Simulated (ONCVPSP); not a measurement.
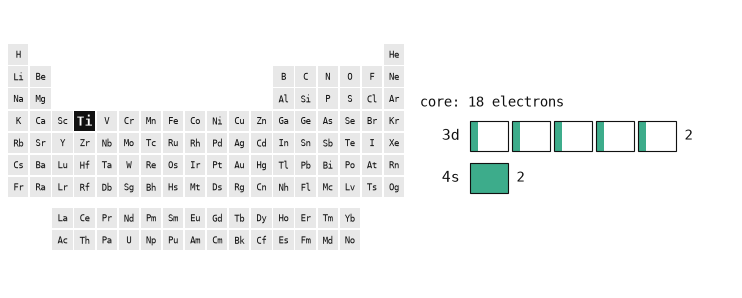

**Figure 1.** Left, the place of titanium in the periodic table; right, the valence shells of the reference configuration: a box for each of the 2l + 1 orbitals, shaded by the share of the shell that is filled, with the electron count at the right.

# Ti: pseudopotential generation

- system: titanium (Ti, Z = 22), core [Ar], reference valence 3d2 4s2, valence charge 4.
- method: ONCV potential, PBE, fully relativistic, made with ONCVPSP 4.0.1

Results in brief:

- outcome: generated, with a spurious state above the valence levels
- cutoffs needed: 14 Ha and 16 Ha (the cutoffs at which the residual kinetic energy of the hardest occupied pseudo-wave falls to 1 and 0.1 mHa per electron)
- ghost test: no bound ghost flagged; GHOST(+) flagged for s at 52.3 eV, s at 58.3 eV, p3/2 at 92.4 eV, p1/2 at 92.7 eV
- largest excitation error: -33 meV (all-electron minus pseudo) for 3d2 4s0, out of 4 test configurations
- rms error of d²Exc/dni dnj: 22.38 mHa without and 5.01 mHa with the model core
- clearest signs, in the scattering phases, of states that the all-electron atom lacks: s near 2.1 Ha
- range over which the phases arctan(r R′/R) at the test radius agree within 0.05 rad (a looser test near the poles than one of phase shifts): s: up to about 1.4 Ha; p3/2: between about -1.0 and 3.0 Ha; p1/2: between about -1.1 and 3.0 Ha; d5/2: up to about 0.3 Ha; d3/2: up to about 0.3 Ha; f7/2: not judged, local potential alone; f5/2: not judged, local potential alone
- hardware: 1 CPU thread, shared host
- wall time: 5.6 s

Notes:

The scattering phases show an s state near 2.1 Ha, 2.3 Ha above the channel's reference energy, that the all-electron atom lacks; it spoils states at that energy. Warnings of the program, in the generation or the tests: wellstate: moderately localized bound state found for n= 4 l= 1.

Input:
```
# ATOM AND REFERENCE CONFIGURATION
# atsym  z   nc   nv     iexc    psfile
  Ti 22.00    5    2        4      upf
#
#   n    l    f
    1    0    2.00
    2    0    2.00
    2    1    6.00
    3    0    2.00
    3    1    6.00
    3    2    2.00
    4    0    2.00
#
# PSEUDOPOTENTIAL AND OPTIMIZATION
# lmax
    2
#
#   l,   rc,      ep,       ncon, nbas, qcut
    0    2.75    0.00    5    8    3.00
    1    2.60    0.26    3    7    2.60
    2    2.40    0.00    3    8    5.90
#
# LOCAL POTENTIAL
# lloc, lpopt,  rc(5),   dvloc0
    4    5    2.00   -1.00
#
# VANDERBILT-KLEINMAN-BYLANDER PROJECTORs
# l, nproj, debl
    0    2    3.40
    1    2    2.80
    2    1    1.80
#
# MODEL CORE CHARGE
# icmod, fcfact, rcfact
    1    0.70    0.00
#
# LOG DERIVATIVE ANALYSIS
# epsh1, epsh2, depsh
   -2.00    5.00    0.02
#
# OUTPUT GRID
# rlmax, drl
    6.00    0.01
#
# TEST CONFIGURATIONS
# ncnf
    4
# nvcnf
#   n    l    f
    2
    3    2    2.00
    4    0    1.00
#
    2
    3    2    2.00
    4    0    0.00
#
    2
    3    2    1.00
    4    0    0.00
#
    3
    3    2    2.00
    4    0    1.00
    4    1    1.00
#
```

Launched with:
```bash
oncvpspr.x < Ti.dat > Ti.out
```

Output (extracts):
```
ONCVPSP  (Optimized Norm-Conservinng Vanderbilt PSeudopotential)
relativistic version 4.0.1

#   n    l    f        energy (Ha)
    1    0    2.00    -1.7889824D+02
    2    0    2.00    -1.9727729D+01
    2    1    6.00    -1.6251432D+01    -1.6463565D+01
    3    0    2.00    -2.3013618D+00
    3    1    6.00    -1.4198315D+00    -1.4440058D+00
    3    2    2.00    -1.5586641D-01    -1.5756243D-01
    4    0    2.00    -1.6414400D-01

Reference configufation results
  iterations    22
  all-electron total energy (Ha)   -8.53573011D+02

Begin loop to  construct optimized pseudo wave functions
and semi-local pseudopoentials for all angular momenta

   Wellstate for l =  0  n =  7 kap= -1
     eigenvalue =   3.2359
     asymptotic potential =   3.7359
     half-point radius =  4.6804

Calculating optimized projector #   1

 for l=   0

    Fraction of norm inside rc  0.307869
    Optimizing pswf for qcut=   3.01 a_B^-1,  ecut=   4.52 Ha
    Residual kinetic energy error=  2.80D-05 Ha

    Energy error per electron        Cutoff
         Ha          eV             Ha
         0.01000     0.27211        1.58
         0.00100     0.02721        2.74
         0.00010     0.00272        3.85
         0.00001     0.00027       16.22

Calculating optimized projector #   2

 for l=   0

    Fraction of norm inside rc  0.180793
    Optimizing pswf for qcut=   3.01 a_B^-1,  ecut=   4.52 Ha
    Residual kinetic energy error=  1.27D-01 Ha

    Energy error per electron        Cutoff
         Ha          eV             Ha
         0.01000     0.27211        8.13
         0.00100     0.02721       15.86
         0.00010     0.00272       21.10
         0.00001     0.00027       30.60

WARNING wellstate: moderately localized bound state found for n= 4 l=  1
WARNING scattering state with energy  0.05000000
WARNING will be used for the first projector

   Wellstate for l =  1  n =  4 kap= -2
     eigenvalue =   0.0500
     asymptotic potential =   0.5500
     half-point radius =  4.9458

   Wellstate for l =  1  n =  7 kap= -2
     eigenvalue =   2.8500
     asymptotic potential =   3.3500
     half-point radius =  5.1142

Calculating optimized projector #   1

 for l=   1

    Fraction of norm inside rc  0.239762
    Optimizing pswf for qcut=   2.60 a_B^-1,  ecut=   3.37 Ha
    Residual kinetic energy error=  6.56D-05 Ha

    Energy error per electron        Cutoff
         Ha          eV             Ha
         0.01000     0.27211        0.95
         0.00100     0.02721        2.27
         0.00010     0.00272        3.28
         0.00001     0.00027       21.20

Calculating optimized projector #   2

 for l=   1

    Fraction of norm inside rc  0.131450
    Optimizing pswf for qcut=   2.60 a_B^-1,  ecut=   3.37 Ha
    Residual kinetic energy error=  7.10D-02 Ha

    Energy error per electron        Cutoff
         Ha          eV             Ha
         0.01000     0.27211        6.09
         0.00100     0.02721       16.03
         0.00010     0.00272       28.30
         0.00001     0.00027       35.41

   Wellstate for l =  1  n =  4 kap=  1
     eigenvalue =   0.2600

   Wellstate for l =  1  n =  7 kap=  1
     eigenvalue =   2.8475

Calculating optimized projector #   1

 for l=   1

    Fraction of norm inside rc  0.243539
    Optimizing pswf for qcut=   2.60 a_B^-1,  ecut=   3.37 Ha
    Residual kinetic energy error=  6.85D-05 Ha

    Energy error per electron        Cutoff
         Ha          eV             Ha
         0.01000     0.27211        0.94
         0.00100     0.02721        2.28
         0.00010     0.00272        3.33
         0.00001     0.00027       15.03

Calculating optimized projector #   2

 for l=   1

    Fraction of norm inside rc  0.132217
    Optimizing pswf for qcut=   2.60 a_B^-1,  ecut=   3.37 Ha
    Residual kinetic energy error=  7.11D-02 Ha

    Energy error per electron        Cutoff
         Ha          eV             Ha
         0.01000     0.27211        6.09
         0.00100     0.02721       16.39
         0.00010     0.00272       28.73
         0.00001     0.00027       36.79

Calculating optimized projector #   1

 for l=   2

    Fraction of norm inside rc  0.828735
    Optimizing pswf for qcut=   5.91 a_B^-1,  ecut=  17.44 Ha
    Residual kinetic energy error=  1.27D-05 Ha

    Energy error per electron        Cutoff
         Ha          eV             Ha
         0.01000     0.27211       11.69
         0.00100     0.02721       13.96
         0.00010     0.00272       15.93
         0.00001     0.00027       18.41

Calculating optimized projector #   1

 for l=   2

    Fraction of norm inside rc  0.830623
    Optimizing pswf for qcut=   5.91 a_B^-1,  ecut=  17.44 Ha
    Residual kinetic energy error=  1.28D-05 Ha

    Energy error per electron        Cutoff
         Ha          eV             Ha
         0.01000     0.27211       11.70
         0.00100     0.02721       13.97
         0.00010     0.00272       15.94
         0.00001     0.00027       18.52

Construct Vanderbilt / Kleinmman-Bylander projectors

B matrix Hermiticity error, ll=  0  kap= -1
   1   2    6.2983D-05

  Orthonormal projector coefficients  5.4183E+00  7.2238E-01

B matrix Hermiticity error, ll=  1  kap= -2
   1   2    7.3352D-05

  Orthonormal projector coefficients  3.4669E+00  5.1515E-01

B matrix Hermiticity error, ll=  1  kap=  1
   1   2    7.3342D-05

  Orthonormal projector coefficients  3.4750E+00  5.1667E-01

 Orthonormal scalar projector coefficients, l =  1
  3.4695E+00  5.1551E-01  2.9972E-04  2.2947E-06

 Orthonormal spin-orbit projector coefficients, l =  1
 -4.1361E-02  2.7064E-02  8.4353E-03 -5.2110E-04

 Orthonormal scalar projector coefficients, l =  2
 -1.6888E+00 -1.6592E-08

 Orthonormal spin-orbit projector coefficients, l =  2
  1.9236E-03 -9.7107E-06

Model core correction analysis
  based on d2Exc/dn_idn_j

d2excae - all-electron derivatives

   -2.048153D-02   -5.060684D-03
   -6.089852D-03   -6.662793D-03

d2excps - pseudofunction derivatives with no core correction

   -6.486604D-02   -8.495427D-03
   -9.765549D-03   -9.641785D-03

rms 2nd derivative error    2.238396E-02

Polynomial model core charge

d2excps - pseudofunction derivatives with core correction

   -3.034677D-02   -6.108906D-03
   -7.339156D-03   -7.286939D-03

rms 2nd derivative error    5.009293E-03

Pseudoatom total energy   -3.321908

Diagnostic tests using Vanderbilt-Kleinman-Bylander pseudopotentials
  relativistic with J = L +/- 1/2 projectors

   l  kap   rcore       rmatch      e in        delta e    norm test   slope test

   0  -1   2.7592789   2.8430565  -0.1641440  -0.0000002   1.0000038   0.9999835
   0  -1   2.7592789   2.8430565   3.2358560   0.0000372   1.0000547   1.0000547

   1  -2   2.6146512   2.6940377   0.0500000  -0.0000652   1.0000125   1.0000125
   1   1   2.6146512   2.6940377   0.0474839  -0.0000555   1.0000169   1.0000169
   1  -2   2.6146512   2.6940377   2.8500000  -0.0000362   1.0002307   1.0002307
   1   1   2.6146512   2.6940377   2.8466881  -0.0000088   1.0002163   1.0002163

   2  -3   2.4045955   2.4776043  -0.1558664  -0.0000297   0.9999643   0.9998685
   2   2   2.4045955   2.4776043  -0.1575624  -0.0000289   0.9999672   0.9998590

Diagnostic tests using Vanderbilt-Kleinman-Bylander pseudopotentials
  relativistic with scalar and spin-orbit non-local projectors

   l  kap   rcore       rmatch      e in        delta e    norm test   slope test

   0  -1   2.7592789   2.8430565  -0.1641440  -0.0000002   1.0000038   0.9999835
   0  -1   2.7592789   2.8430565   3.2358560   0.0000372   1.0000547   1.0000547

   1  -2   2.6146512   2.6940377   0.0500000  -0.0000869   1.0000006   1.0000006
   1   1   2.6146512   2.6940377   0.0474839  -0.0000771   1.0000049   1.0000049
   1  -2   2.6146512   2.6940377   2.8500000  -0.0000678   1.0002198   1.0002198
   1   1   2.6146512   2.6940377   2.8466881  -0.0000410   1.0002061   1.0002061

   2  -3   2.4045955   2.4776043  -0.1558664  -0.0000297   0.9999643   0.9998685
   2   2   2.4045955   2.4776043  -0.1575624  -0.0000289   0.9999672   0.9998590

Ghost test for J = L + 1/2

 Testing for bound ghosts
   n   l    E NL Schr. Eq   E Basis Diag.   E Cutoff

   1   0       -0.164144       -0.161267     34.20

   2   1       -0.053640       -0.032962     32.14

   3   2       -0.155896       -0.155329     44.70

 Testing for highly-localized positive-energy ghosts
       l    <radius>/rc     E Basis Diag.   E Cutoff

       0        0.952847        1.921172     34.20  WARNING - GHOST(+)

       0        0.978151        2.141989     34.20  WARNING - GHOST(+)

       1        0.711544        3.394542     32.14  WARNING - GHOST(+)

Ghost test for J = L - 1/2

 Testing for bound ghosts
   n   l    E NL Schr. Eq   E Basis Diag.   E Cutoff

   1   0       -0.164144       -0.161267     34.20

   2   1       -0.054617       -0.034432     32.14

   3   2       -0.157591       -0.157040     44.70

 Testing for highly-localized positive-energy ghosts
       l    <radius>/rc     E Basis Diag.   E Cutoff

       0        0.952847        1.921172     34.20  WARNING - GHOST(+)

       0        0.978151        2.141989     34.20  WARNING - GHOST(+)

       1        0.766076        3.406937     32.14  WARNING - GHOST(+)

Test configuration 0

   n   l kap    f        eae           eps        diff
   1   0  -1  2.0000 -178.89824096
   2   0  -1  2.0000  -19.72772891
   2   1  -2  4.0000  -16.25143200
   2   1   1  2.0000  -16.46356471
   3   0  -1  2.0000   -2.30136183
   3   1  -2  4.0000   -1.41983151
   3   1   1  2.0000   -1.44400582
   3   2  -3  1.2000   -0.15586641   -0.15589611   -2.97E-05
   3   2   2  0.8000   -0.15756243   -0.15759136   -2.89E-05
   4   0  -1  2.0000   -0.16414400   -0.16414425   -2.48E-07

    Total energies and differences
      AE_ref= -8.53573011E+02  AE_tst= -8.53573011E+02  dif=  0.00E+00
      PS_ref= -3.32190826E+00  PS_tst= -3.32190826E+00  dif= -5.77E-15
      PSP excitation error=  5.77E-15

Test configuration 1

   n   l kap    f        eae           eps        diff
   1   0  -1  2.0000 -179.16992228
   2   0  -1  2.0000  -19.99390303
   2   1  -2  4.0000  -16.51806908
   2   1   1  2.0000  -16.73023599
   3   0  -1  2.0000   -2.56906886
   3   1  -2  4.0000   -1.68777746
   3   1   1  2.0000   -1.71192528
   3   2  -3  1.2000   -0.41707190   -0.41738769   -3.16E-04
   3   2   2  0.8000   -0.41885695   -0.41917645   -3.20E-04
   4   0  -1  1.0000   -0.38036225   -0.38072537   -3.63E-04

    Total energies and differences
      AE_ref= -8.53573011E+02  AE_tst= -8.53303013E+02  dif=  2.70E-01
      PS_ref= -3.32190826E+00  PS_tst= -3.05179306E+00  dif=  2.70E-01
      PSP excitation error= -1.17E-04

Test configuration 2

   n   l kap    f        eae           eps        diff
   1   0  -1  2.0000 -179.49536925
   2   0  -1  2.0000  -20.31186915
   2   1  -2  4.0000  -16.83665113
   2   1   1  2.0000  -17.04886584
   3   0  -1  2.0000   -2.88625593
   3   1  -2  4.0000   -2.00427122
   3   1   1  2.0000   -2.02846689
   3   2  -3  1.2000   -0.72248581   -0.72479583   -2.31E-03
   3   2   2  0.8000   -0.72438124   -0.72669964   -2.32E-03
   4   0  -1  0.0000   -0.62083156   -0.62083156    0.00E+00

    Total energies and differences
      AE_ref= -8.53573011E+02  AE_tst= -8.52804252E+02  dif=  7.69E-01
      PS_ref= -3.32190826E+00  PS_tst= -2.55194772E+00  dif=  7.70E-01
      PSP excitation error= -1.20E-03

Test configuration 3

   n   l kap    f        eae           eps        diff
   1   0  -1  2.0000 -180.12992514
   2   0  -1  2.0000  -20.97704826
   2   1  -2  4.0000  -17.49927823
   2   1   1  2.0000  -17.71134089
   3   0  -1  2.0000   -3.49236654
   3   1  -2  4.0000   -2.59759309
   3   1   1  2.0000   -2.62298741
   3   2  -3  0.6000   -1.27393371   -1.26562614    8.31E-03
   3   2   2  0.4000   -1.27625643   -1.26785606    8.40E-03
   4   0  -1  0.0000   -0.97166544   -0.97166544    0.00E+00

    Total energies and differences
      AE_ref= -8.53573011E+02  AE_tst= -8.51813955E+02  dif=  1.76E+00
      PS_ref= -3.32190826E+00  PS_tst= -1.56232064E+00  dif=  1.76E+00
      PSP excitation error= -5.31E-04

Test configuration 4

   n   l kap    f        eae           eps        diff
   1   0  -1  2.0000 -178.94821495
   2   0  -1  2.0000  -19.77546528
   2   1  -2  4.0000  -16.29927636
   2   1   1  2.0000  -16.51141960
   3   0  -1  2.0000   -2.35053303
   3   1  -2  4.0000   -1.46895798
   3   1   1  2.0000   -1.49312801
   3   2  -3  1.2000   -0.20093409   -0.20207458   -1.14E-03
   3   2   2  0.8000   -0.20267522   -0.20382112   -1.15E-03
   4   0  -1  1.0000   -0.19196304   -0.19213529   -1.72E-04
   4   1  -2  0.6667   -0.07587356   -0.07591499   -4.14E-05
   4   1   1  0.3333   -0.07698194   -0.07702241   -4.05E-05

    Total energies and differences
      AE_ref= -8.53573011E+02  AE_tst= -8.53459979E+02  dif=  1.13E-01
      PS_ref= -3.32190826E+00  PS_tst= -3.20886067E+00  dif=  1.13E-01
      PSP excitation error= -1.49E-05
```

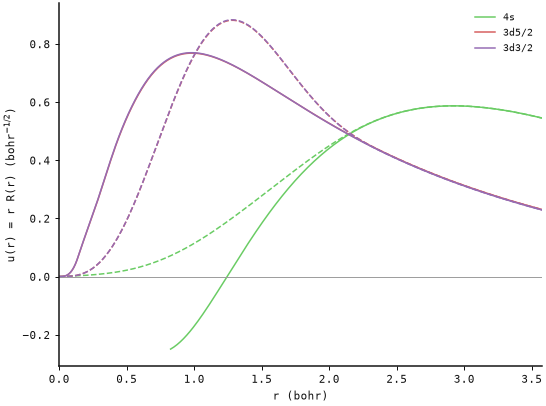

**Figure 2.** All-electron valence functions (solid) with their pseudo partners (dashed). The innermost oscillations of some all-electron curves aren't drawn. Reference configuration 3d2 4s2.

- Matching radii: 4s at 2.75 bohr; 3d5/2 at 2.40 bohr; 3d3/2 at 2.40 bohr. The curves merge smoothly, so the plot gives these only roughly.
- Nodes of the pseudo-waves: 4s has no node; 3d5/2 has no node; 3d3/2 has no node.
- Cutoffs needed: 14 Ha (loose) and 16 Ha (tight), as the cutoffs at which the residual kinetic energy of the hardest occupied pseudo-wave falls to 1 and 0.1 mHa per electron.

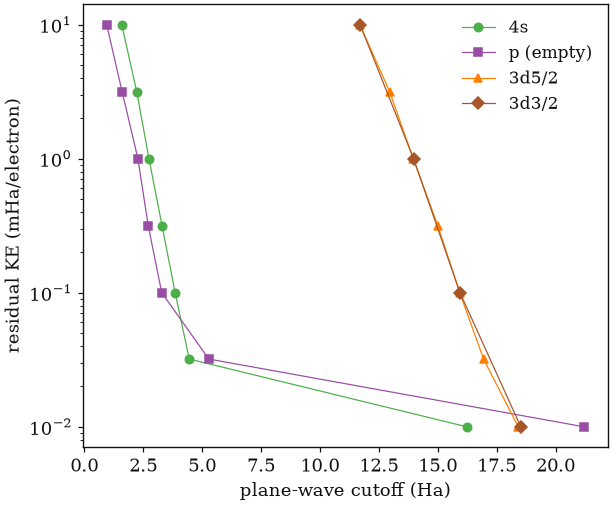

**Figure 3.** Residual kinetic energy of the pseudo-waves (the first of each channel, and further valence shells) beyond the plane-wave cutoff, as the generator prints it.

- Cutoffs for 1 mHa per electron: 3d3/2: 14 Ha; 3d5/2: 14 Ha; 4s: 2.7 Ha; p (empty): 2.3 Ha.
- Cutoffs for the occupied states: 14 Ha for 1 mHa and 16 Ha for 0.1 mHa per electron. The first is set by 3d3/2.

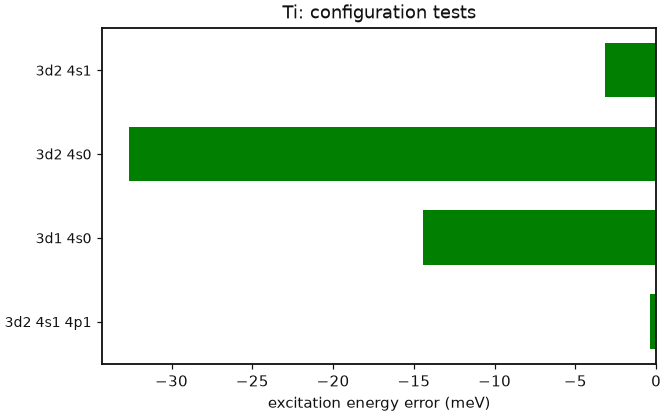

**Figure 4.** Errors, all-electron minus pseudo, of the energies of valence configurations relative to the unpolarised reference 3d2 4s2.

- Worst configuration: 3d2 4s0 (charge +2): the error is -33 meV on an all-electron energy of +20.92 eV relative to the reference, or 0.16 %.
- Errors in meV: 3d2 4s1: -3.2; 3d2 4s0: -33; 3d1 4s0: -14; 3d2 4s1 4p1: -0.4.
- Configurations within 10 meV and within 50 meV: 2 and 4 of 4.

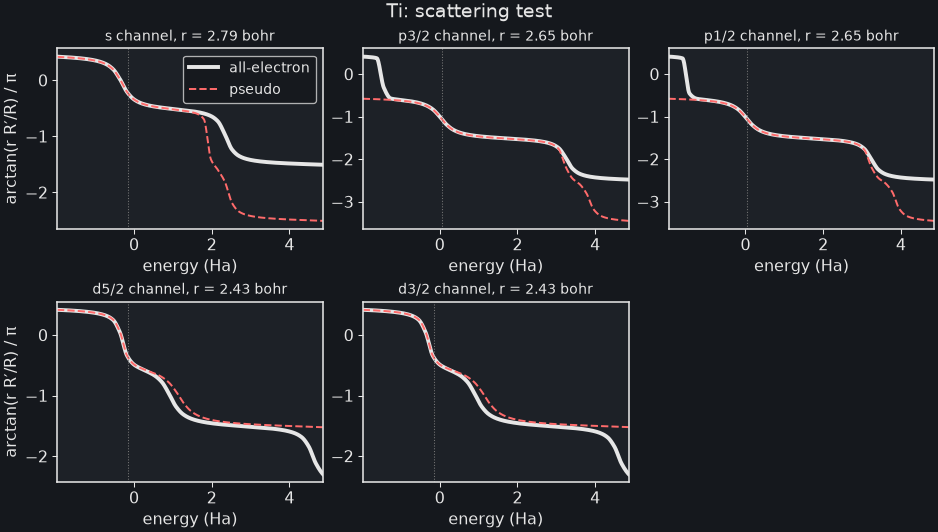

**Figure 5.** Unwrapped phase arctan(r R′/R) in units of π against energy, all-electron (solid) and pseudo (dashed); the pseudo phase is matched to the all-electron one at the reference energy. Here R(r) is the radial function. A near-vertical step is a level narrower than the spacing of the points behind the curves. The dotted line marks the reference energy of the channel. Not drawn: f7/2: not judged; f5/2: not judged.

- Range over which the phases agree within 0.05 rad: s: up to about 1.4 Ha; p3/2: between about -1.0 and 3.0 Ha; p1/2: between about -1.1 and 3.0 Ha; d5/2: up to about 0.3 Ha; d3/2: up to about 0.3 Ha.
- Ghost states: Going away from the reference energies, the phases part by more than π/2 in: s at about 1.9 Ha (above its reference energy, pseudo phase lower, at the flagged ghost); p3/2 at about 3.8 Ha (above its reference energy, pseudo phase lower); p3/2 at about -1.5 Ha (below its reference energy, pseudo phase lower, at the 3p core level, which only the all-electron atom has); p1/2 at about 3.8 Ha (above its reference energy, pseudo phase lower); p1/2 at about -1.5 Ha (below its reference energy, pseudo phase lower, at the 3p core level, which only the all-electron atom has); d5/2 at about 4.6 Ha (above its reference energy, pseudo phase higher); d3/2 at about 4.6 Ha (above its reference energy, pseudo phase higher). Such a step is either a state that only one of the two atoms has or an ordinary level shifted in energy. The separate test gives: no bound ghost flagged; GHOST(+) flagged for s at 52.3 eV, s at 58.3 eV, p3/2 at 92.4 eV, p1/2 at 92.7 eV.
